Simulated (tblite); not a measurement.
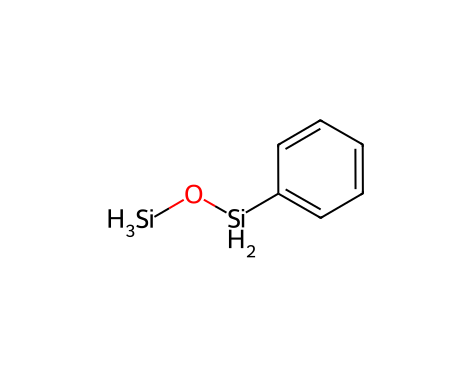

The picture comes from a calculation with tblite.

2D structure.

> Give its SMILES.

[SiH3]O[SiH2]c1ccccc1

> Give the formula, hydrogens included.

C6H10OSi2.

The GFN2-xTB harmonic vibrations run behind this (19 atoms in its input) took 1.5 s of wall time on one thread of Arm Neoverse N1, with a peak memory of 0.18 GiB. The host was shared with other jobs, which can slow a run.
